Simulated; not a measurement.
# Dielectric response of LiF (110) films, part 5 of 5

How well do thin rocksalt LiF (110) films screen a perpendicular field?

Plane-wave DFT, PBE, built-in PAW (set soft_1); PAW set soft_1 (the session's first sound run).

So far. Step 26 (The bulk crystal): The gap is 9.08 eV. Step 27 (Band edges against the vacuum, levels PBE): The program warns that the averaged potential varies by 0.13 eV in the slab's middle, which these edges carry as an error.

## Step 28: The bulk with HSE06, k-mesh 8×8×8

This step: plane-wave DFT, HSE06, built-in PAW (set soft_1); PAW set soft_1.

System of this step: rocksalt LiF. Symmetry: Fm-3m, No. 225, cubic system. Conventional cell: a = 4.030 Å, b = 4.030 Å, c = 4.030 Å, α = 90.00°, β = 90.00°, γ = 90.00°. Nearest to Li lie 6 F at 2.02 Å. Nearest to F lie 6 Li at 2.02 Å. Farther neighbours and most contacts between anions are not listed.

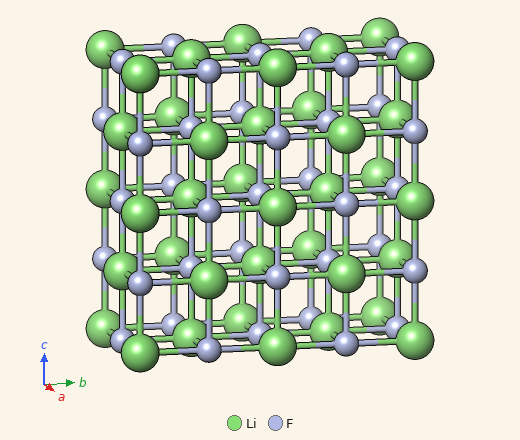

The cell of this step (lithium green, fluorine light blue). 1×2×2 conventional cells are drawn. Some periodic images of atoms are drawn too.

A hybrid functional removes part of the gap error, and is affordable in the small bulk cell.

File input.yaml:

```yaml
crystal:
  lattice:
    - [0.0, 2.015, 2.015]
    - [2.015, 0.0, 2.015]
    - [2.015, 2.015, 0.0]
  atoms:
    - { symbol: Li, position: [0.0, 0.0, 0.0] }
    - { symbol: F, position: [0.5, 0.5, 0.5] }
kpoints:
  mp_grid: { grid: [8, 8, 8] }
hamiltonian:
  xc: hse06
  pseudopotentials: { kind: paw, paw: { folder: soft_1 } }
scf:
  occupations: { method: fixed }
  convergence: { dr2_threshold: 1.0e-08 }
output:
  eigenvalues: true
checkpoint:
  write: bulk-hse.run
  compress: false
  write_wavefunctions: false
```

Started as:

```console
$ dft run input.yaml --threads 4 --pin off --max-ram 8192MiB --backend cpu --events-out ev --progress --plain --runs-dir out
```

Numbers of over 12 decimals in the logs are rounded to 6 here.

The program printed:

```text
[...]
davidson cushion auto → on  (no smearing: the cushion is to keep the highest requested band from converging to the state above it; pin scf.eigensolver.cushion to override)
Crystal: 2 atoms, lattice volume = 16.363 Å³
Basis set: ecut = 420 eV, 331 PW (Γ)
Bands: 9, of which v1, the nominal top of the filled ones, is band 5 counted from 1 (4 counted from 0)
Symmetry: 48 space group operations
[...]
k-points: 29 of 512
[...]
SCF iter   1: F=—  HF=-1016.036489 eV  |F-HF|=—  |Δ(HF+E_count)|=         —  Δρ=5.95e-2  dr2=3.06e-1  ethr=1.00e-1  ⟨swp⟩=4.6  Hψ=959  notcnv=0
[...]
SCF iter   4: F=-1016.173806 eV  HF=-1016.173681 eV  |F-HF|=1.25e-4  |Δ(HF+E_count)|=   2.98e-4  Δρ=1.38e-3  dr2=1.26e-4  ethr=1.21e-6  ⟨swp⟩=2.9  Hψ=1452  notcnv=0
SCF 1 stopped early in 4 iterations: F = -1016.173806 eV  dr2 = 1.26e-4
[...]
Exchange kernel: α = 0.2500, screened, ω = 0.2079 Å⁻¹, Wigner–Seitz truncation, v(0) = 1046.3205 eV·Å³, q-mesh 8×8×8, nearest image of the exchange supercell L = 22.80 Å, pair-density grid 12×12×12, without the augmentation charges, whose exchange is taken in its separable form by FFT convolution over the k-point mesh (sized by the pseudopotential files, 16×16×16 at the most), smooth part of the exact exchange by density-matrix convolution
Frozen-core exchange: fock
SCF iter   1: F=—  HF=-1016.120444 eV  |F-HF|=—  |Δ(HF+E_count)|=         —  Δρ=8.36e-3  dr2=1.18e-2  ethr=1.26e-5  ⟨swp⟩=4.4  Hψ=1106  notcnv=0
[...]
SCF iter   4: F=-1016.119442 eV  HF=-1016.119442 eV  |F-HF|=1.40e-7  |Δ(HF+E_count)|=   2.72e-6  Δρ=6.40e-5  dr2=1.07e-6  ethr=2.82e-7  ⟨swp⟩=3.0  Hψ=781  notcnv=0
SCF 2 stopped early in 4 iterations: F = -1016.119442 eV  dr2 = 1.07e-6
[...]
hybrid outer 1: dexx = +2.407e-3 eV, tail = 6.44e-6 eV
[...]
Frozen-core exchange: fock
SCF iter   1: F=—  HF=-1016.119565 eV  |F-HF|=—  |Δ(HF+E_count)|=         —  Δρ=1.12e-4  dr2=4.51e-7  ethr=3.22e-7  ⟨swp⟩=3.0  Hψ=669  notcnv=0
[...]
SCF iter   3: F=-1016.119565 eV  HF=-1016.119565 eV  |F-HF|=3.73e-11  |Δ(HF+E_count)|=   1.45e-7  Δρ=5.43e-6  dr2=4.36e-9  ethr=1.21e-10  ⟨swp⟩=3.0  Hψ=897  notcnv=0
SCF 3 converged in 3 iterations: F = -1016.119565 eV  dr2 = 4.36e-9
hybrid outer 2: dexx = +1.838e-7 eV, tail = 1.18e-8 eV, Δε = 2.03e-3 eV (about 9.41e-5 eV left of the loop's levels)
hybrid SCF converged: 2 outer / 7 inner (+4 warm-up), last move |dexx| = 1.84e-7 eV, tail = 1.18e-8 eV
[...]
Free energy (F): -1016.119565 eV
Frozen-core exchange: fock
[...]
Internal energy: -1016.119565 eV  (E = F + TS)
E sigma→0 (E₀):  -1016.119565 eV
Fermi energy:    -0.768709 eV
[...]
--- Band table (eV; the first three rows and the last of 29) ---
[...]
```

Wall time 3 s (4 threads of Arm Neoverse V1, shared host); peak memory 0.78 GiB.

Numbers from this step:

```
gap on the k-mesh : 11.39 eV
```

The gap is 11.39 eV.

## Step 29: Band edges against the vacuum, levels HSE06

This step: plane-wave DFT, PBE, built-in PAW (set soft_1); band edges against the vacuum, bulk levels by HSE06; PAW set soft_1.

System of this step: LiF (110), 12 units. The cell holds 24 atoms: 12 Li and 12 F. Its edges and angles: a = 2.850 Å, b = 4.030 Å, c = 33.673 Å, α = 90.0°, β = 90.0°, γ = 90.0°. It derives from LiF (rocksalt LiF). Vacuum lies along c.

The same line-up with the hybrid's levels.

File align.yaml:

```yaml
surface:
  bulk: { run: bulk.run, levels_from: { run: bulk-hse.run } }
  slab: { run: end12.run, axis: 3 }
  face: plus
  period: 1.42482
```

Started as:

```console
$ dft align-bands align.yaml -- --threads 4 --pin off
```

The program printed:

```text
plus face
ionisation energy 9.530 eV
electron affinity -1.856 eV
  bulk: levels by hse06 on the potential of pbe; from 16.12 to 17.55 Å its average varies by 0.1329 eV and climbs by +0.0001; the bulk's density to 1.74 % (its layers are strained against the bulk's: take a thicker slab or side, or run the bulk at their strain)
  vacuum: slopes by 0.0001 eV/Å; line-up 7.2647 eV
  of the bulk's run: of the levels' run: its band edges are its mesh's, and a band can turn off it. A run with kpoints.band_path: { path: [VBM, CBM], npoints: 1 } finds the zone's; its band edges are of a coarser mesh than the slab's or the interface's, whose density can shift them: a run under levels_from is taken as it is
[...]
```

It took 0.09 s on 4 threads.

This step gave:

* ionisation energy: 9.530 eV
* electron affinity: -1.856 eV

Check by hand: ionisation energy less affinity, 9.53 − (-1.86) = 11.39 eV, is the bulk gap at this level.

The program warns that the averaged potential varies by 0.13 eV in the slab's middle, which these edges carry as an error.

## Step 30: Varying the input: hamiltonian.dispersion = "d4"

This step: plane-wave DFT, PBE, built-in PAW (set soft_1), but for the change named below.

System of this step: LiF (110), 5 units. The cell holds 10 atoms: 5 Li and 5 F. Cell: a = 2.850 Å, b = 4.030 Å, c = 23.699 Å, α = 90.0°, β = 90.0°, γ = 90.0°. It derives from LiF (rocksalt LiF). Vacuum lies along c.

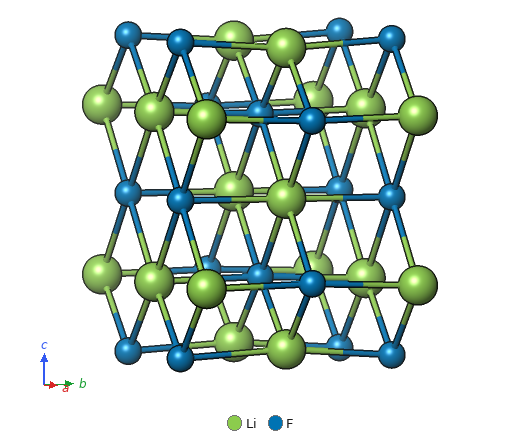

The cell of this step (lithium green, fluorine blue). 2×1×1 cells are drawn. Some periodic images of atoms are drawn too.

A run with a changed input: it repeats the earlier run at 0.1 V/Å, 5 units with hamiltonian.dispersion to d4.

File input.yaml:

```yaml
crystal:
  lattice:
    - [2.84964033, 0.0, 0.0]
    - [0.0, 4.03, 0.0]
    - [0.0, 0.0, 23.6992806564]
  atoms:
    - { symbol: Li, position: [0.5, 0.5, 0.3853398692] }
    - { symbol: F, position: [0.5, 0.0, 0.3798196814] }
    - { symbol: Li, position: [0.0, 0.0, 0.4354490465] }
    - { symbol: F, position: [0.0, 0.5, 0.4380127554] }
    - { symbol: Li, position: [0.5, 0.5, 0.5000000002] }
    - { symbol: F, position: [0.5, 0.0, 0.4999999971] }
    - { symbol: Li, position: [0.0, 0.0, 0.5645509555] }
    - { symbol: F, position: [0.0, 0.5, 0.5619872427] }
    - { symbol: Li, position: [0.5, 0.5, 0.614660131] }
    - { symbol: F, position: [0.5, 0.0, 0.6201803208] }
kpoints:
  mp_grid: { grid: [10, 6, 1] }
hamiltonian:
  xc: pbe
  dispersion: d4
  pseudopotentials: { kind: paw, paw: { folder: soft_1 } }
scf:
  occupations: { method: fixed }
  convergence: { dr2_threshold: 1.0e-10 }
efield:
  axis: 3
  dipole_correction: true
  ramp_position: 0.9514
  ramp_width: 0.0972
  amplitude: 0.1
output:
  write_potential: true
  write_density: true
  volumetric_format: npy
```

Started as:

```console
$ dft run input.yaml --threads 4 --pin off --max-ram 8192MiB --backend cpu --events-out ev --progress --plain --runs-dir out
```

The program printed:

```text
[...]
Crystal: 10 atoms, lattice volume = 272.164 Å³
Basis set: ecut = 420 eV, 5335 PW (Γ)
Bands: 35, of which v1, the nominal top of the filled ones, is band 25 counted from 1 (24 counted from 0)
Symmetry: 4 space group operations
k-points: 24 of 60
[...]
SCF iter   1: F=—  HF=-5084.502461 eV  |F-HF|=—  |Δ(HF+E_count)|=         —  Δρ=6.51e-2  dr2=1.21e1  ethr=3.10e-3  p=0.054 e·Å  D=3.57e-2 V/Å  ΔV_dip=-0.85 eV  dr2_dipole=8.88e-4  V_vac-E_F(+/−)=15.49/14.26 eV  ⟨swp⟩=5.5  Hψ=3382  notcnv=0  defer=180
[...]
SCF iter  12: F=-5080.263008 eV  HF=-5080.263008 eV  |F-HF|=1.09e-11  |Δ(HF+E_count)|=  2.38e-10  Δρ=9.07e-8  dr2=7.78e-12  ethr=1.00e-12  p=0.026 e·Å  D=1.73e-2 V/Å  ΔV_dip=-0.41 eV  dr2_dipole=2.82e-15  V_vac-E_F(+/−)=7.81/6.14 eV  ⟨swp⟩=16.1  Hψ=4753  notcnv=0
SCF 1 converged in 12 iterations: F = -5080.263008 eV  dr2 = 7.78e-12
[...]
SCF converged after 12 iterations
[...]
Free energy (F): -5080.263008 eV
[...]
Internal energy: -5080.263008 eV  (E = F + TS)
E sigma→0 (E₀):  -5080.263008 eV
Fermi energy:    -4.344733 eV
Dipole field:    D = 0.017274 V/Å  (p = 0.025981 e·Å, saw-weighted, corrected)
Work function:   not extracted (applied field tilts the vacuum); planar V_es + V_field profile in the machine report
[...]
--- Band table (eV; the first three rows and the last of 24) ---
  k-point 0: bands = [... 21 lower, -5.0738, -5.0338, -4.6168, -4.3447, 1.3142, 1.8683, 2.4506, 3.5201, ... 6 higher]
  k-point 1: bands = [... 21 lower, -5.0966, -5.0165, -4.6258, -4.3533, 1.5520, 2.1037, 2.7045, 3.7687, ... 6 higher]
  k-point 2: bands = [... 21 lower, -5.1507, -4.9894, -4.6431, -4.3701, 2.2317, 2.7699, 3.4532, 4.4809, ... 6 higher]
  k-point 23: bands = [... 21 lower, -5.3718, -5.3086, -5.1569, -4.8029, 4.7199, 5.3386, 6.3133, 7.2118, ... 6 higher]
```

The job ended after 8.1 s (4 threads; peak memory 0.6 GiB).

This step gave:

| Item | Value |
| --- | --- |
| gap on the k-mesh | 5.659 eV |
| dipole along the normal | 0.02598 e·Å |

```csv
quantity,this run,earlier run,difference
dipole along the normal (e·Å),0.02598,0.02598,0
gap on the k-mesh (eV),5.659,5.659,0
```

Nothing in the table moves by 0.01 in its unit (for the dipole 0.5 % and 5e-5 e·Å).

## Step 31: The same run with other settings

This step: plane-wave DFT, PBE, built-in PAW, but for the change named below.

Another changed input: it repeats the earlier run at 0.1 V/Å, 5 units with kpoints.mp_grid.shift to [0.5, 0.5, 0.0] and magnetization to spin_polarized: true.

input.yaml, the sections that differ from step 30:

```yaml
crystal:
  lattice:
    - [2.84964033, 0.0, 0.0]
    - [0.0, 4.03, 0.0]
    - [0.0, 0.0, 23.6992806564]
  atoms:
    - { symbol: Li, position: [0.5, 0.5, 0.3853398692], spin: 2.0 }
    - { symbol: F, position: [0.5, 0.0, 0.3798196814], spin: 2.0 }
    - { symbol: Li, position: [0.0, 0.0, 0.4354490465], spin: 1.0 }
    - { symbol: F, position: [0.0, 0.5, 0.4380127554], spin: 2.0 }
    - { symbol: Li, position: [0.5, 0.5, 0.5000000002], spin: 2.0 }
    - { symbol: F, position: [0.5, 0.0, 0.4999999971], spin: 1.0 }
    - { symbol: Li, position: [0.0, 0.0, 0.5645509555], spin: 2.0 }
    - { symbol: F, position: [0.0, 0.5, 0.5619872427], spin: 3.0 }
    - { symbol: Li, position: [0.5, 0.5, 0.614660131], spin: 3.0 }
    - { symbol: F, position: [0.5, 0.0, 0.6201803208], spin: 3.0 }
kpoints:
  mp_grid: { grid: [10, 6, 1], shift: [0.5, 0.5, 0.0] }
hamiltonian:
  xc: pbe
  pseudopotentials: { kind: paw, paw: { folder: soft_1 } }
magnetization:
  spin_polarized: true
# scf, efield, output: as in step 30
```

The program printed:

```text
Error: inconsistent input (scf.occupations.method, magnetization): a σ = 0 step fill (method: fixed, or a smearing width below the step floor) with no hard lock on the total moment puts the same N_el/2 bands in each spin channel, which gives a total moment of zero, but the starting moments sum to +21.0000 μB; make the starting moments (crystal.atoms[].spin / magnetization.per_species / magnetization.initial_magnetization) sum to zero, or set magnetization.spin_locking.lock_magnetization: hard with an even integer magnetization.initial_magnetization, or use a smearing method with a finite width, such as fermi_dirac
```

It took 0.04 s on 4 threads; peak memory 0.055 GiB.

The input was rejected at the start.

The program's message: “Error: inconsistent input (scf.occupations.method, magnetization): a σ = 0 step fill (method: fixed, or a smearing width below the step floor) with no hard lock on the total moment puts the same N_el/ …”

## Step 32: Outcome

```json
{
 "electronic ε from the thickness series": "2.05",
 "static ε from the thickness series": "9.75",
 "local electronic ε, middle of 12 units": "2.06",
 "ionisation energy, levels by PBE": "7.81 eV",
 "electron affinity, levels by PBE": "-1.27 eV",
 "ionisation energy, levels by HSE06": "9.53 eV",
 "electron affinity, levels by HSE06": "-1.86 eV"
}
```

The films give an electronic ε of 2.05 and a static ε of 9.75. The slope of the series and the field inside the thickest film give 2.05 and 2.06, in agreement. Ions raise ε from 2.05 to 9.75. The static value rests on two thicknesses alone. HSE06 levels deepen the valence edge by 1.72 eV on the same PBE surface dipole. The bulk conduction edge lies above the vacuum level: a negative electron affinity. The alignment warns that the averaged potential still varies by 0.13 eV in the slab's middle, which the band edges carry as an error. The in-plane lattice constants are held at typed bulk values. Semilocal functionals tend to overestimate the electronic ε a little.

[Logs are printed without paths, hosts, clocks, repeated set-up lines and the standing remarks that a program may print on its own settings, such as how far it seeks lower states.]

[Hosts, paths, dates, database ids (printed as entryN), source tags and the programs' standing remarks are cut or masked in the printed files.]

[Maps of the electrostatic potential energy from the program leave out the sawtooth potential of an applied field or a dipole correction, so their vacuum need not be flat; planar profiles and work functions include it.]
